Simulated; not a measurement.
Geometry relaxation, with input and output: Si$_{2}$NH$_{7}$OF$_{4}$ (part 2 of 2)

Continued. System: Si$_{2}$NH$_{7}$OF$_{4}$. Method: RKS PBE0-D4/def2-SVP. The input holds or restrains some coordinates.

Geometry of the input (Å):
```
Si -0.8288  0.5426  0.7528
O  0.2708  -0.0385  -0.7356
Si 0.0803  0.2821  -2.3643
F  -1.9899  -0.3234  0.0663
F  -0.2283  1.9975  0.4523
F  -1.8476  1.1271  1.8767
H  1.0783  -1.0682  1.2822
N  0.1960  -0.4209  1.8742
H  0.9862  -0.6885  -0.4575
F  1.8167  -1.5541  0.4889
H  -0.1778  1.7126  -2.4510
H  1.3745  -0.1286  -2.8995
H  -1.0376  -0.5311  -2.8315
H  0.6694  0.1753  2.5447
H  -0.3623  -1.0841  2.4012
```

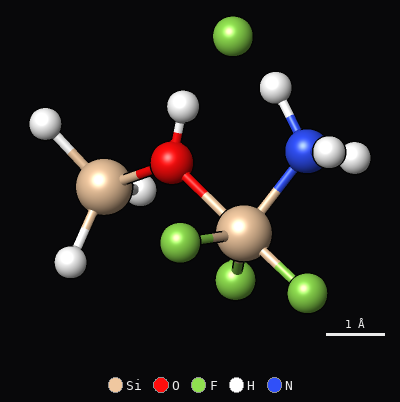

**Figure 1.** The geometry at step 12 of the log (ball-and-stick view, seen at a tilt).

Trajectory as extended XYZ, continued:
```
15
Properties=species:S:1:pos:R:3:forces:R:3 step=5 energy=-30244.08475
Si   -0.8000    0.6031    0.7887   -0.4591   0.2753  -0.4860
O     0.3469   -0.0028   -0.6534   -0.4602   0.3911  -0.2431
Si    0.0668    0.2273   -2.3343    0.0144  -0.0403   0.0634
F    -2.0102    0.0146   -0.1363    0.2767   0.1259   0.2414
F    -0.2555    2.0873    0.4498    0.0029  -0.1254   0.0768
F    -1.7562    1.0417    2.0494    0.0381  -0.0415  -0.1695
H     1.0746   -1.1392    1.2690    0.6323  -0.4146  -0.6065
N     0.1951   -0.4674    1.8375    0.0779  -0.1697   0.4386
H     1.0527   -0.6683   -0.3875    0.6866  -0.7216   0.5231
F     1.8443   -1.6232    0.5048   -0.8759   0.7404   0.1455
H    -0.4024    1.6293   -2.4950   -0.0017  -0.0884   0.0103
H     1.3899   -0.0007   -2.9787   -0.0499   0.0316  -0.0005
H    -0.9352   -0.7568   -2.8321    0.0598   0.0600   0.0383
H     0.6331    0.1228    2.5514    0.0166  -0.0297  -0.0181
H    -0.4440   -1.0678    2.3667    0.0416   0.0070  -0.0136
15
Properties=species:S:1:pos:R:3:forces:R:3 step=6 energy=-30244.10423
Si   -0.7765    0.6436    0.7963   -0.1741   0.2839  -0.3092
O     0.3614    0.0439   -0.6555   -0.3148   0.3091  -0.1402
Si    0.0494    0.1848   -2.3345   -0.0770   0.0314   0.0156
F    -1.9765    0.1543   -0.1854    0.0266   0.0272   0.0386
F    -0.1112    2.0986    0.5878   -0.0117  -0.0465  -0.0066
F    -1.7653    1.0635    2.0316   -0.0266  -0.0035  -0.0366
H     1.0447   -1.1504    1.2492    0.6406  -0.3840  -0.5886
N     0.1594   -0.4950    1.8277    0.1596  -0.1680   0.3826
H     1.0897   -0.5951   -0.3854    0.6618  -0.7291   0.5495
F     1.8454   -1.5924    0.4915   -0.8546   0.7263   0.1369
H    -0.5633    1.5216   -2.5306   -0.0051  -0.0142  -0.0140
H     1.3738    0.0772   -3.0000    0.0123   0.0081  -0.0004
H    -0.8495   -0.9088   -2.7859    0.0045   0.0006   0.0075
H     0.6079    0.0593    2.5641   -0.0152  -0.0253  -0.0296
H    -0.4896   -1.1053    2.3291   -0.0262  -0.0161  -0.0054
15
Properties=species:S:1:pos:R:3:forces:R:3 step=7 energy=-30244.10971
Si   -0.7501    0.6605    0.7916   -0.1393   0.3087  -0.3341
O     0.3826    0.0475   -0.6587   -0.4263   0.3200  -0.0861
Si    0.0234    0.1710   -2.3321    0.0425  -0.0329   0.0773
F    -1.9502    0.2161   -0.2128    0.0012  -0.0041   0.0203
F    -0.0378    2.0952    0.6104   -0.0077   0.0059   0.0132
F    -1.7528    1.0943    2.0101    0.0009  -0.0057  -0.0071
H     1.0587   -1.1350    1.2586    0.6708  -0.3931  -0.5749
N     0.1440   -0.5097    1.8246    0.0650  -0.2282   0.3331
H     1.1185   -0.5753   -0.3722    0.7001  -0.7157   0.4545
F     1.8823   -1.5577    0.5145   -0.8915   0.7270   0.1329
H    -0.6402    1.4820   -2.5267   -0.0027   0.0063  -0.0045
H     1.3404    0.1079   -3.0200   -0.0154   0.0044  -0.0162
H    -0.8418   -0.9595   -2.7557   -0.0040  -0.0024  -0.0010
H     0.5487    0.0114    2.6072   -0.0171   0.0159   0.0083
H    -0.5257   -1.1489    2.2608    0.0235  -0.0062  -0.0156
15
Properties=species:S:1:pos:R:3:forces:R:3 step=8 energy=-30244.10273 accepted=F
Si   -0.6998    0.6993    0.7900   -0.1482   0.4420  -0.4004
O     0.4239    0.0679   -0.6594   -0.5708   0.3840  -0.1431
Si   -0.0157    0.1325   -2.3216    0.0750   0.0021  -0.0160
F    -1.8994    0.3421   -0.2612    0.1168  -0.0079   0.0893
F     0.0984    2.1023    0.6861   -0.1203  -0.2157   0.0158
F    -1.7311    1.1426    1.9807    0.0645   0.0181   0.0238
H     1.0720   -1.1142    1.2712    0.7484  -0.3127  -0.5615
N     0.1084   -0.5417    1.8112   -0.2112  -0.4039   0.8928
H     1.1853   -0.5192   -0.3639    0.7163  -0.6984   0.4732
F     1.9444   -1.4780    0.5521   -0.9145   0.6588   0.1021
H    -0.7701    1.3967   -2.5271    0.0592  -0.0725   0.0219
H     1.2691    0.1513   -3.0834   -0.0903  -0.0423   0.0861
H    -0.8214   -1.0677   -2.6870    0.0532   0.0772   0.0427
H     0.4296   -0.0788    2.6805   -0.1920  -0.2176  -0.4278
H    -0.5936   -1.2353    2.1317    0.4139   0.3888  -0.1990
15
Properties=species:S:1:pos:R:3:forces:R:3 step=9 energy=-30244.11261
Si   -0.7306    0.6783    0.7952   -0.3030   0.1636  -0.3044
O     0.3923    0.0551   -0.6584   -0.3897   0.3293  -0.1220
Si    0.0139    0.1517   -2.3272   -0.0636   0.0251  -0.0204
F    -1.9363    0.2558   -0.2130    0.0231   0.0119  -0.0204
F     0.0046    2.1028    0.6337    0.0237  -0.0271   0.0114
F    -1.7350    1.1145    2.0121    0.0320   0.0456   0.0058
H     1.0629   -1.1217    1.2593    0.7480  -0.2827  -0.5302
N     0.1203   -0.5325    1.8181    0.1694  -0.1438   0.3266
H     1.1535   -0.5399   -0.3786    0.6929  -0.6876   0.5628
F     1.9251   -1.4936    0.5321   -0.9075   0.6405   0.0872
H    -0.6538    1.4589   -2.5365    0.0005   0.0041   0.0011
H     1.3111    0.0844   -3.0500    0.0206  -0.0137   0.0299
H    -0.8601   -0.9820   -2.7236    0.0066  -0.0140   0.0123
H     0.4768   -0.0247    2.6338   -0.0012  -0.0818  -0.0028
H    -0.5447   -1.2073    2.2030   -0.0519   0.0306  -0.0368
15
Properties=species:S:1:pos:R:3:forces:R:3 step=10 energy=-30244.11952
Si   -0.7164    0.6922    0.7973   -0.1707   0.2574  -0.3186
O     0.3973    0.0648   -0.6615   -0.4555   0.3316  -0.0909
Si   -0.0078    0.1377   -2.3260    0.0293  -0.0392   0.0409
F    -1.9241    0.2998   -0.2213   -0.0025   0.0043  -0.0226
F     0.0572    2.1005    0.6600   -0.0144  -0.0620   0.0147
F    -1.7207    1.1431    2.0083    0.0464   0.0127   0.0170
H     1.0884   -1.0912    1.2657    0.7236  -0.3223  -0.5835
N     0.1085   -0.5478    1.8063    0.0192  -0.1689   0.6272
H     1.1749   -0.5068   -0.3780    0.7003  -0.6676   0.5387
F     1.9609   -1.4417    0.5400   -0.9020   0.6390   0.1134
H    -0.6831    1.4395   -2.5458   -0.0014  -0.0170  -0.0173
H     1.2892    0.0612   -3.0501   -0.0082   0.0053  -0.0036
H    -0.8683   -1.0188   -2.6876   -0.0127   0.0264  -0.0076
H     0.4124   -0.0781    2.6709   -0.0922  -0.1470  -0.1924
H    -0.5687   -1.2545    2.1215    0.1408   0.1474  -0.1152
15
Properties=species:S:1:pos:R:3:forces:R:3 step=11 energy=-30244.11749 accepted=F
Si   -0.6932    0.7144    0.8058   -0.1270   0.3875  -0.3719
O     0.4074    0.0810   -0.6603   -0.5505   0.2858  -0.1677
Si   -0.0283    0.1038   -2.3213   -0.0160   0.0301   0.0336
F    -1.9081    0.3766   -0.2311    0.0890   0.0105   0.0537
F     0.1327    2.0992    0.7076   -0.0705  -0.1580   0.0065
F    -1.6933    1.1785    2.0145    0.0521  -0.0173   0.0256
H     1.1116   -1.0549    1.2683    0.8118  -0.2582  -0.5223
N     0.0887   -0.5738    1.7882   -0.3591  -0.3889   1.1881
H     1.2074   -0.4546   -0.3691    0.7549  -0.6086   0.5284
F     2.0285   -1.3383    0.5687   -0.9816   0.5606   0.0803
H    -0.7196    1.3916   -2.5799    0.0310  -0.0220   0.0147
H     1.2567    0.0251   -3.0684   -0.0229  -0.0367   0.0240
H    -0.9020   -1.0576   -2.6426    0.0535   0.0205   0.0258
H     0.3121   -0.1650    2.7215   -0.1820  -0.3183  -0.7088
H    -0.6006   -1.3261    1.9980    0.5173   0.5131  -0.2101
15
Properties=species:S:1:pos:R:3:forces:R:3 step=12 energy=-30244.12821
Si   -0.7098    0.7000    0.8031   -0.1529   0.2658  -0.3216
O     0.3888    0.0621   -0.6626   -0.4634   0.3011  -0.0892
Si   -0.0159    0.1237   -2.3273    0.0088  -0.0217   0.0403
F    -1.9256    0.3291   -0.2146    0.0011   0.0075  -0.0032
F     0.0848    2.0961    0.6708   -0.0030  -0.0419   0.0070
F    -1.7009    1.1605    2.0208    0.0297   0.0092   0.0153
H     1.1059   -1.0648    1.2718    0.7506  -0.2947  -0.5704
N     0.1013   -0.5572    1.8020   -0.0130  -0.1964   0.5191
H     1.1816   -0.4862   -0.3754    0.7286  -0.6384   0.5340
F     1.9942   -1.3879    0.5527   -0.9291   0.6059   0.1049
H    -0.6828    1.4270   -2.5637    0.0020  -0.0113  -0.0095
H     1.2800    0.0318   -3.0509   -0.0038  -0.0024  -0.0020
H    -0.8891   -1.0263   -2.6790   -0.0046   0.0156  -0.0028
H     0.3588   -0.1185    2.6948   -0.0666  -0.0965  -0.1355
H    -0.5714   -1.2898    2.0575    0.1156   0.0982  -0.0866
15
Properties=species:S:1:pos:R:3:forces:R:3 step=13 energy=-30244.13720
Si   -0.7052    0.7073    0.8081   -0.1360   0.2619  -0.2946
O     0.3784    0.0537   -0.6619   -0.4796   0.2810  -0.1005
Si   -0.0229    0.1101   -2.3268   -0.0047   0.0084   0.0161
F    -1.9307    0.3556   -0.2051    0.0183   0.0104   0.0119
F     0.1090    2.0911    0.6744    0.0063  -0.0187  -0.0043
F    -1.6802    1.1795    2.0345    0.0218   0.0032  -0.0002
H     1.1236   -1.0365    1.2795    0.7716  -0.2752  -0.5581
N     0.0961   -0.5634    1.7976   -0.0600  -0.2279   0.4588
H     1.1863   -0.4708   -0.3723    0.7493  -0.6165   0.5359
F     2.0224   -1.3407    0.5652   -0.9465   0.5847   0.0990
H    -0.6809    1.4156   -2.5758    0.0015  -0.0045   0.0000
H     1.2725    0.0080   -3.0497    0.0001  -0.0135   0.0044
H    -0.9071   -1.0315   -2.6763   -0.0011  -0.0015   0.0055
H     0.3051   -0.1554    2.7157   -0.0540  -0.0703  -0.1061
H    -0.5665   -1.3227    1.9928    0.1130   0.0786  -0.0678
15
Properties=species:S:1:pos:R:3:forces:R:3 step=14 energy=-30244.15007
Si   -0.6956    0.7171    0.8141   -0.1294   0.2557  -0.2564
O     0.3619    0.0370   -0.6628   -0.4898   0.2630  -0.0951
Si   -0.0358    0.0954   -2.3279   -0.0026  -0.0127   0.0282
F    -1.9354    0.3929   -0.1915    0.0261   0.0183   0.0254
F     0.1474    2.0826    0.6742    0.0064  -0.0158  -0.0143
F    -1.6480    1.2095    2.0513    0.0324  -0.0058  -0.0278
H     1.1497   -0.9915    1.2953    0.8100  -0.2387  -0.5471
N     0.0878   -0.5741    1.7914   -0.2322  -0.3384   0.6031
H     1.1894   -0.4556   -0.3725    0.7798  -0.5619   0.5495
F     2.0631   -1.2630    0.5864   -0.9705   0.5308   0.0935
H    -0.6800    1.4064   -2.5852    0.0081  -0.0081  -0.0052
H     1.2606   -0.0316   -3.0454   -0.0052   0.0026  -0.0011
H    -0.9306   -1.0400   -2.6697   -0.0151   0.0025  -0.0031
H     0.2196   -0.2108    2.7460   -0.0603  -0.1283  -0.2751
H    -0.5540   -1.3745    1.8962    0.2422   0.2368  -0.0744
15
Properties=species:S:1:pos:R:3:forces:R:3 step=15 energy=-30244.15225
Si   -0.6798    0.7320    0.8236   -0.1147   0.3316  -0.2100
O     0.3480    0.0177   -0.6581   -0.5643   0.2187  -0.1920
Si   -0.0560    0.0615   -2.3241   -0.0009   0.0781   0.0438
F    -1.9379    0.4578   -0.1767    0.0952   0.0109   0.0455
F     0.2079    2.0708    0.6826   -0.0351  -0.0789  -0.0211
F    -1.6046    1.2517    2.0730    0.0834  -0.0596  -0.0733
H     1.1870   -0.9218    1.3217    0.8478  -0.2462  -0.5526
N     0.0747   -0.5960    1.7740   -0.7429  -0.6236   1.1849
H     1.2019   -0.4250   -0.3639    0.8207  -0.4871   0.5512
F     2.1226   -1.1405    0.6235   -1.0030   0.4669   0.0973
H    -0.6758    1.3802   -2.6027   -0.0017  -0.0065   0.0094
H     1.2369   -0.0827   -3.0451   -0.0132  -0.0439   0.0096
H    -0.9808   -1.0543   -2.6536    0.0223  -0.0108   0.0216
H     0.0931   -0.3068    2.7782   -0.0161  -0.2714  -0.8852
H    -0.5372   -1.4449    1.7474    0.6224   0.7219  -0.0291
15
Properties=species:S:1:pos:R:3:forces:R:3 step=16 energy=-30244.20591
Si   -0.6659    0.7394    0.8285   -0.0598   0.1086  -0.1879
O     0.3172   -0.0355   -0.6532   -0.5378   0.2267  -0.1162
Si   -0.0808    0.0395   -2.3172    0.0120  -0.0171   0.0355
F    -1.9378    0.5253   -0.1635    0.0023   0.0068  -0.0078
F     0.2665    2.0403    0.6610    0.0174   0.0089  -0.0157
F    -1.5441    1.2844    2.0939    0.0103   0.0255   0.0123
H     1.2080   -0.8334    1.3737    0.8940  -0.1357  -0.5750
N     0.0442   -0.6252    1.7612   -0.1840  -0.1196   0.2556
H     1.2038   -0.3961   -0.3440    0.8649  -0.3958   0.5021
F     2.1709   -0.9679    0.6916   -0.9945   0.3301   0.0867
H    -0.6439    1.3818   -2.5996    0.0038   0.0067  -0.0041
H     1.2019   -0.1781   -3.0372   -0.0037  -0.0046   0.0003
H    -1.0491   -1.0416   -2.6325   -0.0135   0.0004  -0.0064
H    -0.0429   -0.4310    2.7594   -0.0372  -0.0426   0.0325
H    -0.4480   -1.5021    1.5778    0.0258   0.0017  -0.0119
15
Properties=species:S:1:pos:R:3:forces:R:3 step=17 energy=-30244.20837
Si   -0.6495    0.7251    0.8329   -0.0287   0.3143   0.0190
O     0.2917   -0.1082   -0.6442   -0.5901   0.1650  -0.2390
Si   -0.1014    0.0232   -2.3072   -0.0381  -0.0478  -0.0546
F    -1.9377    0.5536   -0.1448    0.0011  -0.0394  -0.0266
F     0.3226    1.9924    0.6108   -0.0459  -0.0467   0.0170
F    -1.4820    1.3343    2.1018    0.0465  -0.0414  -0.0491
H     1.1990   -0.7664    1.3925    1.1170   0.0520  -0.3331
N     0.0211   -0.6519    1.7764   -0.3664  -0.3317  -0.0073
H     1.2227   -0.3653   -0.3634    0.7863  -0.2638   0.6592
F     2.1935   -0.7745    0.7433   -1.0009   0.0892   0.0472
H    -0.6020    1.3922   -2.5937    0.0184  -0.0332   0.0405
H     1.1770   -0.2447   -3.0183   -0.0037   0.0018  -0.0063
H    -1.1131   -1.0147   -2.6452    0.0223   0.0531   0.0307
H    -0.1513   -0.5550    2.7794    0.0742   0.0919  -0.1017
H    -0.3906   -1.5401    1.4797    0.0079   0.0367   0.0041
15
Properties=species:S:1:pos:R:3:forces:R:3 step=18 energy=-30244.22035
Si   -0.6507    0.7281    0.8290   -0.0565   0.0987  -0.1415
O     0.3020   -0.0918   -0.6483   -0.5475   0.1492  -0.1204
Si   -0.1032    0.0180   -2.3073    0.0073   0.0163  -0.0108
F    -1.9356    0.5421   -0.1518    0.0019   0.0182   0.0041
F     0.3106    2.0031    0.6193   -0.0154  -0.0032   0.0125
F    -1.4869    1.3144    2.1023    0.0052   0.0072   0.0137
H     1.2176   -0.7467    1.4225    0.9790  -0.0140  -0.5361
N     0.0213   -0.6612    1.7533   -0.2660  -0.0944   0.1883
H     1.2210   -0.3559   -0.3364    0.8589  -0.2725   0.5247
F     2.2043   -0.7594    0.7614   -0.9605   0.1300   0.0780
H    -0.5612    1.3999   -2.5934    0.0034   0.0004  -0.0058
H     1.1545   -0.2987   -3.0342   -0.0028  -0.0085  -0.0076
H    -1.1583   -0.9813   -2.6105   -0.0004  -0.0101  -0.0010
H    -0.1671   -0.5581    2.7507    0.0015  -0.0113  -0.0012
H    -0.3683   -1.5526    1.4432   -0.0083  -0.0062   0.0030
```

Key numbers:

```csv
quantity,value
outcome,converged under the restraints of the input
total energy,−30244.2204 eV
mean-field energy,−30243.9053 eV
dispersion energy,−0.3151 eV
SCF solution under orbital rotations,stable
"largest force (length of the vector) at the end, held atoms and coordinates included",1.116 eV/Å
dipole moment,3.46 D
hardware,"4 CPU threads and a GPU, shared host"
wall time,47 s (CPU time 63 s)
peak memory,0.91 GiB
```

Hardware used: one NVIDIA H100 GPU, with 4 threads of AMD EPYC 7R13. The machine and GPU were shared with other jobs. The program was a development build.
